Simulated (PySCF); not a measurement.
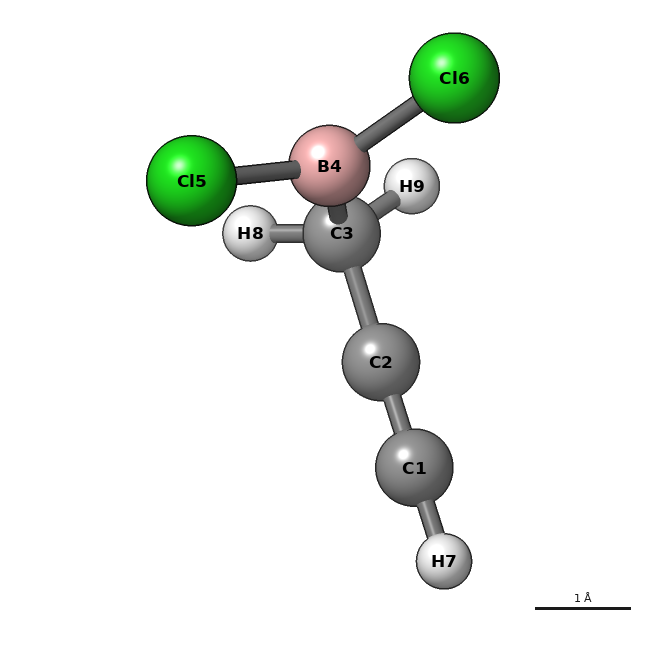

Numbered structure. The computed structure is the end point of a PBE0-D3(BJ)/def2-SVP optimisation. No frequency run is at hand to confirm it as a minimum.

Give the bond lengths.

```json
{"bond": "C1–C2", "length (Å)": "1.211", "order": "triple"}
{"bond": "C1–H7", "length (Å)": "1.074", "order": "single"}
{"bond": "C2–C3", "length (Å)": "1.457", "order": "single"}
{"bond": "C3–B4", "length (Å)": "1.578", "order": "single"}
{"bond": "C3–H8", "length (Å)": "1.102", "order": "single"}
{"bond": "C3–H9", "length (Å)": "1.102", "order": "single"}
{"bond": "B4–Cl5", "length (Å)": "1.746", "order": "single"}
{"bond": "B4–Cl6", "length (Å)": "1.747", "order": "single"}
```

Cost: the PBE0-D3(BJ)/def2-SVP geometry optimisation behind this (9 atoms in its input) took 25 s of wall time on one thread of Arm Neoverse V2, with a peak memory of 0.44 GiB. The host was shared with other jobs, which can slow a run.
